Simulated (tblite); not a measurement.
## Geometry relaxation, with input and output: C$_{5}$H$_{8}$O$_{2}$

C$_{5}$H$_{8}$O$_{2}$, SMILES CC1(C)COC1=O, computed with GFN2-xTB geometry optimisation, gas phase (tblite 0.8.0).

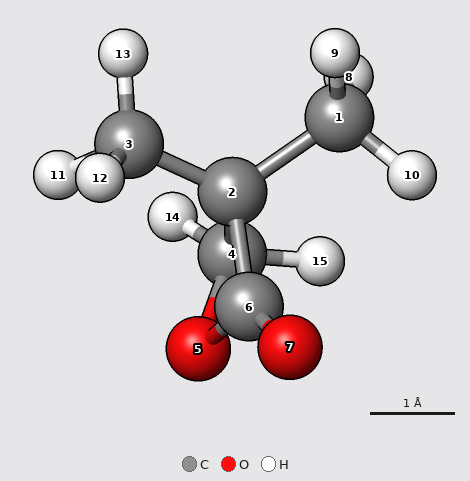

Figure 1. The input geometry (ball-and-stick view, seen at a tilt; atoms are numbered from 1 in the order of the input). Bond lengths as drawn: C–C 1.41 to 1.55 Å, C–H 1.07 to 1.16 Å and C–O 1.25 to 1.45 Å.

Key numbers

```csv
quantity,value
outcome,converged
total energy,−623.4635 eV
hardware,"1 CPU thread, shared host"
peak memory,0.18 GiB
```

Input file
```
{"job": {"xc": "GFN2-xTB", "basis": "xTB", "kind": "relax"}, "charge": 0, "multiplicity": 1}
C      1.385400     0.297400     0.582400
C     -0.051200     0.070200     0.033900
C     -0.790700     1.184000    -0.425800
C      0.009400    -1.122400    -0.907000
O     -1.224100    -1.505600    -0.245000
C     -0.902200    -0.833400     0.907700
O     -1.190600    -0.953800     2.115200
H      2.100100     0.204500    -0.255800
H      1.484900     1.295200     1.065600
H      1.588100    -0.532500     1.301200
H     -1.371800     0.905800    -1.390900
H     -1.645900     1.450400     0.292300
H     -0.250100     2.099600    -0.638200
H     -0.025200    -0.778700    -1.922500
H      0.865900    -1.748800    -0.600600
```

The first line tells a small driver script what to run in tblite; the rest is the geometry in Å.

Launched with:
```bash
OMP_NUM_THREADS=1 python <driver script> task.json out
```

The program's output
```
step      E/eV     max force
  0    -621.95308    5.722
  1    -622.55927    6.071
  2    -622.70546    2.961
  3    -622.82932    1.264
  4    -622.90577    0.726
  5    -622.96313    1.158
  6    -623.03103    0.940
  7    -623.07892    0.654
  8    -623.12467    0.618
  9    -623.15287    0.509
 10    -623.17374    0.415
 11    -623.19293    0.357
 12    -623.21848    0.491
 13    -623.25110    0.553
 14    -623.28422    0.533
 15    -623.30839    0.416
 16    -623.32201    0.290
 17    -623.33221    0.240
 18    -623.33996    0.186
 19    -623.34450    0.165
 20    -623.34777    0.173
 21    -623.35149    0.177
 22    -623.35647    0.246
 23    -623.36234    0.237
 24    -623.36816    0.223
 25    -623.37387    0.199
 26    -623.37981    0.182
 27    -623.38701    0.242
 28    -623.39406    0.237
 29    -623.40074    0.211
 30    -623.40589    0.269
 31    -623.41063    0.179
 32    -623.41446    0.190
 33    -623.41750    0.117
 34    -623.41832    0.074
 35    -623.41920    0.082
 36    -623.42030    0.121
 37    -623.42213    0.170
 38    -623.42450    0.203
 39    -623.42748    0.208
 40    -623.43126    0.213
 41    -623.43627    0.219
 42    -623.44138    0.238
 43    -623.44530    0.251
 44    -623.44573    0.203
 45    -623.44918    0.174
 46    -623.45081    0.102
 47    -623.45430    0.073
 48    -623.45530    0.095
 49    -623.45642    0.095
 50    -623.45740    0.079
 51    -623.45835    0.079
 52    -623.45896    0.048
 53    -623.45944    0.062
 54    -623.46001    0.070
 55    -623.46073    0.082
 56    -623.46131    0.082
 57    -623.46184    0.045
 58    -623.46205    0.034
 59    -623.46216    0.029
 60    -623.46227    0.025
 61    -623.46239    0.026
 62    -623.46252    0.025
 63    -623.46265    0.030
 64    -623.46277    0.028
 65    -623.46288    0.022
 66    -623.46296    0.021
 67    -623.46303    0.022
 68    -623.46309    0.018
 69    -623.46311    0.009
 70    -623.46313    0.010
 71    -623.46314    0.009
 72    -623.46316    0.012
 73    -623.46319    0.016
 74    -623.46322    0.015
 75    -623.46325    0.013
 76    -623.46327    0.012
 77    -623.46330    0.011
 78    -623.46332    0.012
 79    -623.46335    0.013
 80    -623.46336    0.008
 81    -623.46337    0.008
 82    -623.46338    0.007
 83    -623.46338    0.005
 84    -623.46339    0.005
 85    -623.46339    0.005
 86    -623.46340    0.005
 87    -623.46340    0.006
 88    -623.46342    0.008
 89    -623.46343    0.011
 90    -623.46345    0.011
 91    -623.46347    0.008
 92    -623.46348    0.006
 93    -623.46348    0.003
```

Trajectory as extended XYZ (Å, eV, eV/Å), 7 of the 12 frames kept, from step=0 to step=93
```
15
Properties=species:S:1:pos:R:3:forces:R:3 step=0 energy=-621.95308
C     1.3854    0.2974    0.5824   -0.0440   0.4140   0.3600
C    -0.0512    0.0702    0.0339    4.7120  -1.3550   2.9490
C    -0.7907    1.1840   -0.4258   -4.3120   2.6670  -1.7970
C     0.0094   -1.1224   -0.9070   -0.7000   0.8410   1.1880
O    -1.2241   -1.5056   -0.2450   -0.6420  -2.6080   0.3820
C    -0.9022   -0.8334    0.9077   -0.9990   0.1500   2.4870
O    -1.1906   -0.9538    2.1152    0.7780   0.2180  -4.6850
H     2.1001    0.2045   -0.2558   -0.2800   0.2920   0.4880
H     1.4849    1.2952    1.0656    0.0630  -0.8750  -0.2220
H     1.5881   -0.5325    1.3012    0.0420   0.9180  -0.3750
H    -1.3718    0.9058   -1.3909    0.8480   0.5070   1.2380
H    -1.6459    1.4504    0.2923    1.2180  -0.1310  -0.7270
H    -0.2501    2.0996   -0.6382    0.2540  -0.0800   0.0610
H    -0.0252   -0.7787   -1.9225   -0.2780  -0.7590  -0.6460
H     0.8659   -1.7488   -0.6006   -0.6590  -0.1990  -0.7000
15
Properties=species:S:1:pos:R:3:forces:R:3 step=16 energy=-623.32201
C     1.3855    0.3639    0.6399   -0.0540  -0.0290   0.0070
C     0.0254   -0.0063    0.0496   -0.1730   0.1280   0.0020
C    -0.7502    1.2298   -0.4209    0.0410   0.1180   0.0140
C    -0.0348   -1.2041   -0.9189   -0.0250  -0.0230  -0.1090
O    -1.0213   -1.8472   -0.0944    0.2370  -0.0240   0.1660
C    -0.9264   -0.8893    0.8606   -0.0140  -0.0870   0.2290
O    -1.4654   -0.8345    1.9194    0.0660   0.0590  -0.1120
H     2.1384    0.4393   -0.1493   -0.1720  -0.0380   0.0580
H     1.3133    1.3351    1.1277    0.0170  -0.1270   0.0720
H     1.7240   -0.3686    1.3747   -0.0800   0.0400  -0.1260
H    -1.3370    1.0317   -1.3118   -0.0310  -0.0760  -0.0460
H    -1.4319    1.5577    0.3587   -0.0380  -0.0130   0.1180
H    -0.0798    2.0563   -0.6248    0.1470   0.0400  -0.1540
H    -0.4380   -1.0446   -1.9133   -0.0010   0.1790  -0.1980
H     0.8805   -1.7873   -0.9847    0.0810  -0.1470   0.0780
15
Properties=species:S:1:pos:R:3:forces:R:3 step=33 energy=-623.41750
C     1.3020    0.3264    0.6713    0.0230   0.0040  -0.0040
C    -0.0451    0.0304    0.0233   -0.0580   0.0020   0.0350
C    -0.7296    1.2919   -0.4818   -0.0040   0.0160   0.0180
C    -0.0012   -1.2004   -0.9057   -0.0210  -0.0420  -0.0180
O    -0.7484   -1.9666    0.0569   -0.0440   0.0530  -0.0110
C    -0.9036   -0.8995    0.8829   -0.0380  -0.0720   0.0120
O    -1.5122   -0.8251    1.9011    0.0720   0.0530  -0.0750
H     2.0350    0.5477   -0.1026    0.0150   0.0670   0.0240
H     1.2208    1.1794    1.3401   -0.0100  -0.0390   0.0180
H     1.6481   -0.5341    1.2406    0.0290   0.0260   0.0150
H    -1.4630    1.0725   -1.2531   -0.0190  -0.0580   0.0030
H    -1.2465    1.7718    0.3458    0.0240   0.0350   0.0320
H     0.0017    1.9890   -0.8853    0.0020  -0.0280  -0.0360
H    -0.5594   -1.1173   -1.8399    0.0460   0.0150   0.0050
H     0.9837   -1.6340   -1.0813   -0.0170  -0.0310  -0.0200
15
Properties=species:S:1:pos:R:3:forces:R:3 step=50 energy=-623.45740
C     1.3033    0.3482    0.7199    0.0030  -0.0070  -0.0220
C    -0.0111    0.0212    0.0264   -0.0680   0.0210   0.0350
C    -0.7135    1.2598   -0.5127    0.0020   0.0120   0.0390
C    -0.0022   -1.1998   -0.9186   -0.0020   0.0120  -0.0050
O    -0.8531   -1.9221   -0.0106    0.0100  -0.0150   0.0220
C    -0.9108   -0.8871    0.8642   -0.0420  -0.0030  -0.0160
O    -1.4833   -0.8108    1.9021   -0.0060   0.0090   0.0030
H     2.0030    0.8069    0.0239   -0.0230   0.0090  -0.0130
H     1.1175    1.0376    1.5417    0.0150  -0.0340  -0.0430
H     1.7539   -0.5558    1.1244    0.0200   0.0140   0.0130
H    -1.6081    0.9848   -1.0685    0.0190   0.0130   0.0100
H    -1.0143    1.8921    0.3203    0.0360   0.0250  -0.0340
H    -0.0501    1.8239   -1.1684   -0.0310  -0.0500   0.0470
H    -0.4995   -1.0575   -1.8778    0.0240   0.0000  -0.0490
H     0.9506   -1.7096   -1.0538    0.0440  -0.0050   0.0130
15
Properties=species:S:1:pos:R:3:forces:R:3 step=59 energy=-623.46216
C     1.2934    0.3482    0.7265    0.0030   0.0040  -0.0110
C    -0.0208    0.0190    0.0340   -0.0130   0.0090   0.0060
C    -0.7090    1.2596   -0.5162    0.0090   0.0030   0.0180
C     0.0042   -1.1992   -0.9143   -0.0020   0.0010  -0.0020
O    -0.8528   -1.9273   -0.0155   -0.0080   0.0030   0.0030
C    -0.9251   -0.8939    0.8610    0.0000   0.0000   0.0000
O    -1.5060   -0.8215    1.8947   -0.0060  -0.0050  -0.0220
H     1.9618    0.8708    0.0458    0.0020   0.0090  -0.0220
H     1.0990    0.9839    1.5868    0.0070   0.0080   0.0000
H     1.7864   -0.5567    1.0741   -0.0040  -0.0100   0.0120
H    -1.6495    1.0016   -0.9975   -0.0080  -0.0090  -0.0040
H    -0.9198    1.9531    0.2933    0.0000   0.0060   0.0280
H    -0.0670    1.7551   -1.2418    0.0080  -0.0120  -0.0090
H    -0.4759   -1.0590   -1.8832   -0.0010  -0.0050  -0.0090
H     0.9636   -1.7019   -1.0353    0.0150  -0.0020   0.0120
15
Properties=species:S:1:pos:R:3:forces:R:3 step=76 energy=-623.46327
C     1.2991    0.3497    0.7179   -0.0020   0.0020   0.0020
C    -0.0206    0.0173    0.0384   -0.0040   0.0000  -0.0040
C    -0.7125    1.2595   -0.5036   -0.0040  -0.0010  -0.0020
C     0.0083   -1.1991   -0.9127   -0.0040  -0.0030  -0.0040
O    -0.8623   -1.9247   -0.0252   -0.0010   0.0040   0.0010
C    -0.9327   -0.8961    0.8568    0.0020  -0.0010   0.0010
O    -1.5255   -0.8251    1.8837    0.0050   0.0040  -0.0060
H     1.9687    0.8423    0.0152   -0.0020   0.0010   0.0050
H     1.1176    1.0150    1.5583    0.0110   0.0040   0.0020
H     1.7826   -0.5505    1.0908   -0.0050  -0.0010   0.0070
H    -1.6493    1.0000   -0.9916   -0.0050  -0.0010  -0.0010
H    -0.9315    1.9430    0.3134    0.0090  -0.0070  -0.0020
H    -0.0700    1.7648   -1.2226   -0.0020  -0.0080   0.0060
H    -0.4574   -1.0583   -1.8886    0.0000   0.0000  -0.0020
H     0.9680   -1.7060   -1.0179    0.0010   0.0080  -0.0020
15
Properties=species:S:1:pos:R:3:forces:R:3 step=93 energy=-623.46348
C     1.2979    0.3496    0.7205   -0.0020   0.0000  -0.0020
C    -0.0212    0.0177    0.0388   -0.0010  -0.0010  -0.0020
C    -0.7143    1.2591   -0.5028    0.0010   0.0010  -0.0010
C     0.0099   -1.1964   -0.9150    0.0000   0.0000  -0.0020
O    -0.8584   -1.9259   -0.0283    0.0010   0.0010  -0.0020
C    -0.9316   -0.8986    0.8550   -0.0010  -0.0010   0.0010
O    -1.5253   -0.8300    1.8815    0.0000   0.0000   0.0020
H     1.9745    0.8276    0.0147    0.0000   0.0000   0.0010
H     1.1197    1.0275    1.5516    0.0010  -0.0010  -0.0010
H     1.7717   -0.5498    1.1078    0.0000   0.0010   0.0010
H    -1.6584    1.0011   -0.9778    0.0010  -0.0020   0.0020
H    -0.9189    1.9489    0.3122    0.0000   0.0000   0.0000
H    -0.0776    1.7553   -1.2328    0.0000   0.0000   0.0000
H    -0.4569   -1.0543   -1.8902   -0.0010   0.0000   0.0000
H     0.9711   -1.6998   -1.0228    0.0010   0.0000   0.0020
```

Time and hardware: the GFN2-xTB geometry optimisation behind this (15 atoms in its input) took 0.48 s of wall time on one thread of Arm Neoverse V1. The machine was shared with other jobs.
